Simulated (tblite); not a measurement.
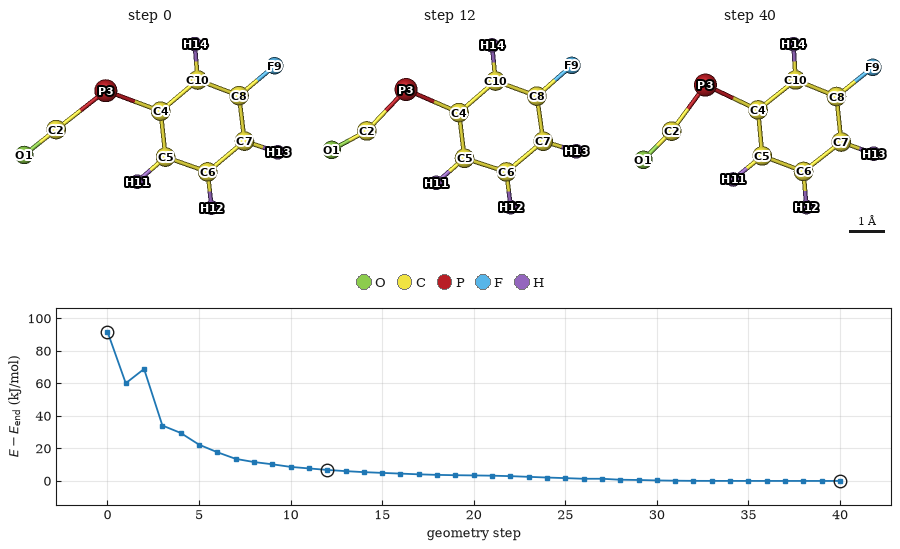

Frames of a relaxation of C7H4FOP, marked on the history of the run. Style: ball-and-stick. Shown at a tilt.

Level of theory: tblite 0.8.0, GFN2-xTB geometry optimisation, gas phase. 

Question: Describe the path.

Answer: The energy falls by 91.9 kJ/mol in 40 geometry steps. O1 moves most after the best rigid fit: 0.62 Å. Largest moves by element: O 0.62 Å, C 0.48 Å, P 0.17 Å, H 0.16 Å, F 0.07 Å. Some distances before and after: C2–P3 1.822 → 1.646 Å, O1–C2 1.183 → 1.161 Å, C5–C6 1.402 → 1.382 Å, P3–C4 1.838 → 1.828 Å. Among the angles between lasting bonds that change: C2–P3–C4 120.9° → 99.5°, O1–C2–P3 179.1° → 171.0°, P3–C4–C5 120.6° → 124.4°. From step 0 to 12: C2 moves most (0.33 Å), energy −85.1 kJ/mol. From step 12 to 40: O1 moves most (0.49 Å), energy −6.78 kJ/mol.

```
step  E − E(0), kJ/mol
   0              0.00
   1            -31.75
   2            -22.95
   3            -57.76
   4            -62.33
   5            -69.53
   6            -74.19
   7            -78.27
   8            -80.23
   9            -81.61
  10            -83.21
  12            -85.08
  13            -85.82
  15            -86.91
  16            -87.35
  18            -88.14
  19            -88.33
  21            -88.62
  23            -89.33
  24            -89.77
  26            -90.53
  27            -90.51
  29            -91.27
  31            -91.71
  32            -91.81
  34            -91.84
  35            -91.85
  37            -91.86
  38            -91.86
  40            -91.86
```

Cost: the GFN2-xTB geometry optimisation behind this (14 atoms in its input) needed 0.48 s (wall time) on one thread of Arm Neoverse N1, with a peak memory of 0.18 GiB. The host was shared with other jobs, which can slow a run.
